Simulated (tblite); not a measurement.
# Geometry relaxation of AlNH5O2 (charge +1) (part 1 of 2)

System: AlNH5O2, charge +1, SMILES [NH3+][Al]([OH])[OH].
Method: GFN2-xTB geometry optimisation, gas phase (tblite 0.8.0).

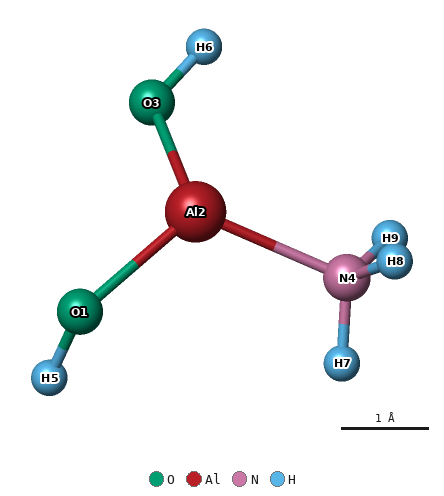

Figure 1. The input geometry (ball-and-stick view, seen at a tilt; atoms are numbered from 1 in the order of the input). Sticks mark near contacts. Bond lengths as drawn: Al–N 1.91 Å, Al–O 1.85 to 1.88 Å, H–N 1.00 to 1.05 Å and H–O 0.97 to 0.98 Å.

The input:
```
{"job": {"kind": "relax", "xc": "GFN2-xTB", "basis": "xTB"}, "charge": 1, "multiplicity": 1}
O     -1.206974     0.441441    -0.905602
Al     0.636426     0.429392    -0.714225
O      1.639807     0.610374    -2.292366
N      1.334285    -0.765119     0.598092
H     -1.745261    -0.295510    -1.249058
H      2.607428     0.595037    -2.339705
H      0.714104    -1.540579     0.738959
H      1.499632    -0.276407     1.461001
H      2.260891    -1.128008     0.278600
```

The first line tells a small driver script what to run in tblite; the rest is the geometry in Å.

Run as:
```bash
OMP_NUM_THREADS=1 python <driver script> task.json out
```

What the program printed:
```
step      E/eV     max force
  0    -389.51967    5.658
  1    -390.26934    4.125
  2    -390.99159    1.351
  3    -391.06583    0.960
  4    -391.09955    0.860
  5    -391.18967    0.718
  6    -391.21957    0.589
  7    -391.24763    0.602
  8    -391.29268    0.894
  9    -391.33562    0.833
 10    -391.37765    0.604
 11    -391.41142    0.689
 12    -391.45469    1.032
 13    -391.45518    1.616
 14    -391.50543    0.374
 15    -391.51463    0.171
 16    -391.51895    0.221
 17    -391.52220    0.254
 18    -391.53136    0.180
 19    -391.53512    0.149
 20    -391.53706    0.114
 21    -391.53847    0.116
 22    -391.53997    0.122
 23    -391.54166    0.130
 24    -391.54349    0.113
 25    -391.54478    0.084
 26    -391.54537    0.074
 27    -391.54587    0.072
 28    -391.54632    0.075
 29    -391.54667    0.050
 30    -391.54683    0.027
 31    -391.54691    0.035
 32    -391.54697    0.033
 33    -391.54708    0.032
 34    -391.54724    0.040
 35    -391.54740    0.030
 36    -391.54749    0.018
 37    -391.54752    0.012
 38    -391.54753    0.011
 39    -391.54754    0.011
 40    -391.54755    0.010
 41    -391.54756    0.012
 42    -391.54758    0.013
 43    -391.54759    0.013
 44    -391.54761    0.012
 45    -391.54762    0.007
```

Trajectory as extended XYZ (Å, eV, eV/Å), 46 frames, from step=0 to step=45:
```
9
Properties=species:S:1:pos:R:3:forces:R:3 step=0 energy=-389.51967
O    -1.2070    0.4414   -0.9056    3.0580  -0.5570   0.5800
Al    0.6364    0.4294   -0.7142   -2.4290  -0.1050  -5.1090
O     1.6398    0.6104   -2.2924   -0.8760  -0.1460   3.5740
N     1.3343   -0.7651    0.5981    1.3400   0.3410  -0.7860
H    -1.7453   -0.2955   -1.2491    0.4450   0.8200   0.2700
H     2.6074    0.5950   -2.3397   -0.6100   0.1350  -0.2380
H     0.7141   -1.5406    0.7390   -0.5200  -0.7090   0.3300
H     1.4996   -0.2764    1.4610    0.1040   0.1680   1.1180
H     2.2609   -1.1280    0.2786   -0.5140   0.0510   0.2620
9
Properties=species:S:1:pos:R:3:forces:R:3 step=1 energy=-390.26934
O    -1.1633    0.4335   -0.8973    2.1450  -0.8210   0.2340
Al    0.6017    0.4279   -0.7872   -1.5290  -0.4910  -3.7990
O     1.6273    0.6083   -2.2413   -0.3390  -0.0960   2.8390
N     1.3534   -0.7602    0.5869   -0.3430   0.3070   0.0640
H    -1.7389   -0.2838   -1.2452    0.6060   1.0680   0.3950
H     2.5987    0.5970   -2.3431   -0.9970   0.1470  -0.1220
H     0.7067   -1.5507    0.7437    0.2380   0.2240   0.0900
H     1.5011   -0.2740    1.4770    0.0110  -0.1540   0.2820
H     2.2536   -1.1273    0.2823    0.2080  -0.1840   0.0170
9
Properties=species:S:1:pos:R:3:forces:R:3 step=2 energy=-390.99159
O    -1.0844    0.4075   -0.8870   -0.5160  -0.7700  -0.0730
Al    0.5438    0.4139   -0.9249    0.1850  -0.9420  -0.4780
O     1.6122    0.6047   -2.1401    1.2980   0.1480   0.3450
N     1.3533   -0.7496    0.5832   -0.4600   0.2150   0.0430
H    -1.7195   -0.2493   -1.2327    0.3930   0.9210   0.3660
H     2.5676    0.6019   -2.3480   -1.1330   0.1640   0.0050
H     0.7096   -1.5495    0.7484    0.3950   0.4900   0.0010
H     1.5021   -0.2770    1.4922   -0.0860  -0.2450  -0.2920
H     2.2557   -1.1319    0.2846   -0.0750   0.0180   0.0820
9
Properties=species:S:1:pos:R:3:forces:R:3 step=3 energy=-391.06583
O    -1.0795    0.3922   -0.8859   -0.0760  -0.0460   0.2720
Al    0.5365    0.3977   -0.9549    0.2580  -0.9190   0.1010
O     1.6297    0.6065   -2.1187    0.2490   0.1800   0.2290
N     1.3503   -0.7446    0.5812   -0.3530   0.1940  -0.0530
H    -1.7109   -0.2303   -1.2254   -0.4100   0.1510  -0.0360
H     2.5460    0.6052   -2.3489    0.2420   0.1700  -0.3190
H     0.7144   -1.5439    0.7496    0.2650   0.3700   0.0080
H     1.5011   -0.2805    1.4918   -0.0910  -0.1540  -0.2670
H     2.2528   -1.1316    0.2869   -0.0830   0.0530   0.0640
9
Properties=species:S:1:pos:R:3:forces:R:3 step=4 energy=-391.09955
O    -1.0782    0.3873   -0.8805    0.0340  -0.0040   0.2820
Al    0.5377    0.3778   -0.9634    0.1150  -0.8120   0.2590
O     1.6381    0.6100   -2.1076    0.1120   0.1700   0.1550
N     1.3449   -0.7398    0.5790   -0.0790   0.1810  -0.1970
H    -1.7156   -0.2226   -1.2240   -0.5070   0.0740  -0.0770
H     2.5445    0.6090   -2.3548    0.4870   0.1720  -0.3890
H     0.7196   -1.5368    0.7504    0.0540   0.1490   0.0410
H     1.4994   -0.2839    1.4879   -0.0850  -0.0250  -0.1300
H     2.2500   -1.1305    0.2888   -0.1320   0.0950   0.0560
9
Properties=species:S:1:pos:R:3:forces:R:3 step=5 energy=-391.18967
O    -1.0734    0.3687   -0.8561    0.1340  -0.2280   0.1230
Al    0.5427    0.2901   -0.9808   -0.0260  -0.1800   0.1950
O     1.6714    0.6263   -2.0689   -0.0690   0.0220   0.1680
N     1.3295   -0.7189    0.5634    0.4580  -0.0130  -0.2770
H    -1.7449   -0.1931   -1.2210   -0.4810   0.1460  -0.0340
H     2.5531    0.6268   -2.3858    0.5560   0.1710  -0.4220
H     0.7345   -1.5130    0.7546   -0.5010  -0.4390   0.1030
H     1.4912   -0.2932    1.4737   -0.0580   0.3900   0.2200
H     2.2362   -1.1231    0.2966   -0.0130   0.1310  -0.0750
9
Properties=species:S:1:pos:R:3:forces:R:3 step=6 energy=-391.21957
O    -1.0693    0.3532   -0.8428    0.1370  -0.3660   0.0210
Al    0.5454    0.2433   -0.9901   -0.0850   0.1660   0.1120
O     1.6890    0.6344   -2.0446    0.2980  -0.0570  -0.0110
N     1.3266   -0.7088    0.5529    0.3360  -0.3010   0.0560
H    -1.7652   -0.1733   -1.2188   -0.4190   0.2060   0.0080
H     2.5623    0.6386   -2.4074    0.1090   0.1670  -0.2460
H     0.7350   -1.5069    0.7581   -0.4590  -0.3650   0.0520
H     1.4860   -0.2920    1.4694   -0.0660   0.4620   0.1540
H     2.2305   -1.1179    0.2989    0.1490   0.0880  -0.1460
9
Properties=species:S:1:pos:R:3:forces:R:3 step=7 energy=-391.24763
O    -1.0638    0.3335   -0.8317   -0.0660  -0.5200  -0.1080
Al    0.5468    0.2083   -0.9960    0.1700   0.4520  -0.1290
O     1.7105    0.6399   -2.0254    0.1970  -0.1800   0.0770
N     1.3277   -0.7070    0.5477    0.0680  -0.4560   0.3870
H    -1.7893   -0.1532   -1.2167   -0.2390   0.3200   0.1020
H     2.5695    0.6513   -2.4287   -0.0650   0.1570  -0.1500
H     0.7288   -1.5066    0.7614   -0.2670  -0.1790   0.0010
H     1.4805   -0.2832    1.4673   -0.0780   0.3960  -0.0240
H     2.2297   -1.1124    0.2978    0.2800   0.0110  -0.1560
9
Properties=species:S:1:pos:R:3:forces:R:3 step=8 energy=-391.29268
O    -1.0567    0.2912   -0.8176   -0.1960  -0.6460  -0.2780
Al    0.5540    0.1677   -1.0084    0.1530   0.6390  -0.1570
O     1.7435    0.6433   -1.9929    0.6480  -0.2420  -0.2310
N     1.3324   -0.7154    0.5486   -0.3830  -0.4650   0.6610
H    -1.8326   -0.1155   -1.2113    0.0460   0.4110   0.2230
H     2.5827    0.6745   -2.4659   -0.6660   0.1230   0.2150
H     0.7113   -1.5122    0.7668    0.1340   0.1300  -0.0410
H     1.4703   -0.2591    1.4643   -0.0830   0.1600  -0.3250
H     2.2355   -1.1039    0.2921    0.3470  -0.1100  -0.0670
9
Properties=species:S:1:pos:R:3:forces:R:3 step=9 energy=-391.33562
O    -1.0535    0.2537   -0.8138   -0.2460  -0.6170  -0.3370
Al    0.5595    0.1603   -1.0116    0.3250   0.6090  -0.2540
O     1.7720    0.6401   -1.9810    0.2920  -0.3080  -0.0160
N     1.3366   -0.7317    0.5587   -0.5790  -0.2560   0.5410
H    -1.8644   -0.0875   -1.2057    0.2310   0.4150   0.2750
H     2.5872    0.6918   -2.4879   -0.5740   0.1060   0.2050
H     0.6944   -1.5219    0.7704    0.4380   0.3030  -0.0190
H     1.4624   -0.2349    1.4609   -0.0730  -0.1030  -0.4840
H     2.2462   -1.0993    0.2857    0.1870  -0.1500   0.0890
9
Properties=species:S:1:pos:R:3:forces:R:3 step=10 energy=-391.37765
O    -1.0515    0.2134   -0.8173    0.0500  -0.4410  -0.2530
Al    0.5671    0.1720   -1.0169    0.1040   0.3060  -0.0560
O     1.7938    0.6302   -1.9720    0.2150  -0.2290   0.0150
N     1.3369   -0.7502    0.5731   -0.4310   0.0740   0.0950
H    -1.8880   -0.0602   -1.1973    0.1510   0.3100   0.1920
H     2.5868    0.7075   -2.5033   -0.4310   0.1050   0.1410
H     0.6833   -1.5309    0.7741    0.5320   0.2810   0.0560
H     1.4550   -0.2137    1.4531   -0.0630  -0.2800  -0.4540
H     2.2570   -1.0976    0.2823   -0.1280  -0.1260   0.2650
9
Properties=species:S:1:pos:R:3:forces:R:3 step=11 energy=-391.41142
O    -1.0422    0.1638   -0.8181   -0.3450  -0.3960  -0.3790
Al    0.5724    0.1682   -1.0289    0.1440   0.1610   0.0500
O     1.8243    0.6211   -1.9521    0.1420  -0.2020   0.0170
N     1.3316   -0.7609    0.5810   -0.1310   0.3110  -0.3660
H    -1.9163   -0.0226   -1.1861    0.5250   0.3160   0.3150
H     2.5830    0.7286   -2.5239   -0.3620   0.0970   0.1310
H     0.6819   -1.5329    0.7804    0.3850   0.0690   0.1390
H     1.4453   -0.1988    1.4379   -0.0490  -0.2460  -0.2510
H     2.2603   -1.0957    0.2855   -0.3100  -0.1090   0.3440
9
Properties=species:S:1:pos:R:3:forces:R:3 step=12 energy=-391.45469
O    -1.0384    0.1031   -0.8327    0.2800  -0.1250  -0.1680
Al    0.5792    0.1842   -1.0396   -0.1900  -0.1850   0.2300
O     1.8549    0.6021   -1.9363   -0.1880  -0.1610   0.2800
N     1.3230   -0.7672    0.5830    0.1600   0.5010  -0.8870
H    -1.9288    0.0208   -1.1662    0.1070   0.1580   0.0990
H     2.5678    0.7512   -2.5365    0.1110   0.1760  -0.2250
H     0.6918   -1.5350    0.7905    0.0410  -0.2550   0.2100
H     1.4347   -0.1902    1.4145   -0.0240   0.0010   0.1750
H     2.2561   -1.0984    0.2991   -0.2960  -0.1100   0.2860
9
Properties=species:S:1:pos:R:3:forces:R:3 step=13 energy=-391.45518
O    -1.0234    0.0119   -0.8386   -1.2210   0.1880  -0.6290
Al    0.5856    0.1588   -1.0649   -0.1880  -0.2310   0.3370
O     1.9091    0.5848   -1.8874    0.5380   0.0850  -0.5750
N     1.3119   -0.7656    0.5707    0.2250   0.4340  -0.8180
H    -1.9646    0.0954   -1.1395    1.5300  -0.0900   0.5140
H     2.5563    0.7925   -2.5761   -0.5940  -0.0540   0.5420
H     0.6998   -1.5363    0.8073   -0.0920  -0.3270   0.1890
H     1.4167   -0.1726    1.3881   -0.0310   0.1200   0.2550
H     2.2490   -1.0983    0.3162   -0.1660  -0.1250   0.1840
9
Properties=species:S:1:pos:R:3:forces:R:3 step=14 energy=-391.50543
O    -1.0280    0.0493   -0.8453    0.0440  -0.0280  -0.1240
Al    0.5766    0.1677   -1.0555    0.0700  -0.1440   0.1890
O     1.8846    0.5874   -1.9037    0.0740  -0.0750  -0.0330
N     1.3117   -0.7511    0.5565    0.0460   0.1010  -0.3570
H    -1.9315    0.0669   -1.1442    0.0100   0.0820   0.0550
H     2.5513    0.7769   -2.5547   -0.1310   0.1110   0.0090
H     0.7087   -1.5342    0.8049   -0.0510  -0.1390   0.0660
H     1.4240   -0.1882    1.3976   -0.0470   0.1740   0.1450
H     2.2428   -1.1040    0.3200   -0.0160  -0.0820   0.0490
9
Properties=species:S:1:pos:R:3:forces:R:3 step=15 energy=-391.51463
O    -1.0262    0.0273   -0.8523    0.0380   0.0290  -0.1280
Al    0.5788    0.1626   -1.0571    0.0850  -0.1220   0.0830
O     1.8984    0.5805   -1.8949   -0.0340  -0.0870   0.0200
N     1.3077   -0.7471    0.5459    0.0330  -0.0190   0.0010
H    -1.9338    0.0854   -1.1350    0.0450   0.0530   0.0530
H     2.5436    0.7882   -2.5609   -0.1030   0.1110  -0.0060
H     0.7132   -1.5361    0.8107   -0.0310  -0.0310  -0.0070
H     1.4189   -0.1833    1.3920   -0.0690   0.1260  -0.0030
H     2.2396   -1.1069    0.3272    0.0350  -0.0590  -0.0140
9
Properties=species:S:1:pos:R:3:forces:R:3 step=16 energy=-391.51895
O    -1.0239    0.0043   -0.8611   -0.0530   0.1070  -0.1560
Al    0.5824    0.1575   -1.0582    0.0250  -0.1380   0.0260
O     1.9118    0.5719   -1.8855    0.0050  -0.0430  -0.0630
N     1.3051   -0.7462    0.5399    0.0250  -0.1080   0.1910
H    -1.9368    0.1053   -1.1248    0.1920   0.0050   0.0780
H     2.5353    0.8018   -2.5682   -0.1650   0.0740   0.0830
H     0.7159   -1.5386    0.8159   -0.0140   0.0480  -0.0500
H     1.4123   -0.1754    1.3846   -0.0720   0.0900  -0.0710
H     2.2380   -1.1100    0.3331    0.0570  -0.0370  -0.0390
9
Properties=species:S:1:pos:R:3:forces:R:3 step=17 energy=-391.52220
O    -1.0223   -0.0031   -0.8680    0.0000   0.1220  -0.1220
Al    0.5844    0.1542   -1.0569    0.0280  -0.1370  -0.0190
O     1.9161    0.5667   -1.8830   -0.0310  -0.0400  -0.0350
N     1.3050   -0.7473    0.5391    0.0190  -0.1050   0.2300
H    -1.9354    0.1133   -1.1195    0.1380  -0.0020   0.0530
H     2.5295    0.8089   -2.5699   -0.1430   0.0730   0.0670
H     0.7166   -1.5398    0.8175   -0.0140   0.0580  -0.0470
H     1.4083   -0.1701    1.3811   -0.0630   0.0570  -0.0930
H     2.2380   -1.1123    0.3353    0.0640  -0.0260  -0.0330
9
Properties=species:S:1:pos:R:3:forces:R:3 step=18 energy=-391.53136
O    -1.0151   -0.0178   -0.8911    0.0720   0.1260  -0.0210
Al    0.5912    0.1380   -1.0527    0.0590  -0.1060  -0.1120
O     1.9250    0.5506   -1.8765   -0.0380  -0.0120  -0.0300
N     1.3072   -0.7528    0.5422   -0.0070  -0.0700   0.1660
H    -1.9288    0.1350   -1.1038   -0.0140  -0.0110  -0.0100
H     2.5093    0.8323   -2.5732   -0.1100   0.0510   0.0600
H     0.7167   -1.5427    0.8207   -0.0160   0.0430   0.0040
H     1.3948   -0.1519    1.3696   -0.0130  -0.0260  -0.0830
H     2.2401   -1.1200    0.3406    0.0670   0.0060   0.0270
9
Properties=species:S:1:pos:R:3:forces:R:3 step=19 energy=-391.53512
O    -1.0098   -0.0182   -0.9033    0.0750   0.0960   0.0240
Al    0.5960    0.1243   -1.0519    0.0600  -0.0610  -0.1220
O     1.9267    0.5430   -1.8745   -0.0290  -0.0150  -0.0130
N     1.3094   -0.7567    0.5463   -0.0130  -0.0470   0.0510
H    -1.9243    0.1435   -1.0968   -0.0890  -0.0060  -0.0370
H     2.4967    0.8448   -2.5727   -0.0580   0.0560   0.0120
H     0.7155   -1.5434    0.8218   -0.0200   0.0080   0.0510
H     1.3877   -0.1427    1.3638    0.0200  -0.0520  -0.0440
H     2.2425   -1.1240    0.3430    0.0540   0.0200   0.0760
9
Properties=species:S:1:pos:R:3:forces:R:3 step=20 energy=-391.53706
O    -1.0058   -0.0160   -0.9102    0.0030   0.0790   0.0290
Al    0.5998    0.1119   -1.0540    0.0220  -0.0180  -0.0870
O     1.9278    0.5386   -1.8729    0.0160  -0.0110  -0.0360
N     1.3108   -0.7594    0.5489   -0.0100  -0.0420  -0.0330
H    -1.9225    0.1488   -1.0929   -0.0570  -0.0140  -0.0360
H     2.4878    0.8538   -2.5724   -0.0300   0.0550  -0.0100
H     0.7142   -1.5433    0.8235   -0.0210  -0.0210   0.0780
H     1.3836   -0.1379    1.3599    0.0360  -0.0480  -0.0100
H     2.2447   -1.1259    0.3459    0.0420   0.0220   0.1040
9
Properties=species:S:1:pos:R:3:forces:R:3 step=21 energy=-391.53847
O    -1.0039   -0.0090   -0.9124    0.0180   0.0460   0.0330
Al    0.6023    0.1025   -1.0573   -0.0320   0.0200  -0.0380
O     1.9271    0.5372   -1.8735    0.0240  -0.0320  -0.0180
N     1.3118   -0.7616    0.5502   -0.0020  -0.0330  -0.0710
H    -1.9218    0.1490   -1.0926   -0.0750  -0.0070  -0.0410
H     2.4825    0.8588   -2.5716    0.0190   0.0740  -0.0660
H     0.7128   -1.5430    0.8254   -0.0150  -0.0430   0.0870
H     1.3826   -0.1371    1.3584    0.0350  -0.0340   0.0030
H     2.2470   -1.1262    0.3492    0.0290   0.0100   0.1120
9
Properties=species:S:1:pos:R:3:forces:R:3 step=22 energy=-391.53997
O    -1.0016   -0.0048   -0.9152   -0.1140   0.0440   0.0070
Al    0.6046    0.0916   -1.0631   -0.0600   0.0550   0.0160
O     1.9297    0.5340   -1.8727    0.0760  -0.0170  -0.0750
N     1.3120   -0.7649    0.5502    0.0100  -0.0280  -0.0740
H    -1.9229    0.1528   -1.0913    0.0460  -0.0280  -0.0210
H     2.4757    0.8680   -2.5734    0.0080   0.0540  -0.0410
H     0.7115   -1.5434    0.8301   -0.0010  -0.0540   0.0810
H     1.3812   -0.1361    1.3550    0.0230  -0.0170   0.0030
H     2.2501   -1.1266    0.3560    0.0120  -0.0090   0.1040
9
Properties=species:S:1:pos:R:3:forces:R:3 step=23 energy=-391.54166
O    -1.0019    0.0050   -0.9149   -0.0480   0.0110   0.0040
Al    0.6052    0.0862   -1.0683   -0.0880   0.0730   0.0630
O     1.9301    0.5323   -1.8759    0.0480  -0.0400  -0.0390
N     1.3121   -0.7686    0.5495    0.0180  -0.0190  -0.0430
H    -1.9238    0.1509   -1.0936    0.0140  -0.0140  -0.0250
H     2.4721    0.8743   -2.5744    0.0420   0.0670  -0.0830
H     0.7101   -1.5446    0.8357    0.0280  -0.0490   0.0540
H     1.3827   -0.1387    1.3535   -0.0040   0.0080  -0.0070
H     2.2537   -1.1263    0.3642   -0.0100  -0.0390   0.0750
```

Timing: the GFN2-xTB geometry optimisation behind this (9 atoms in its input) took 0.27 s of wall time on one thread of Arm Neoverse V2. The host was shared with other jobs.
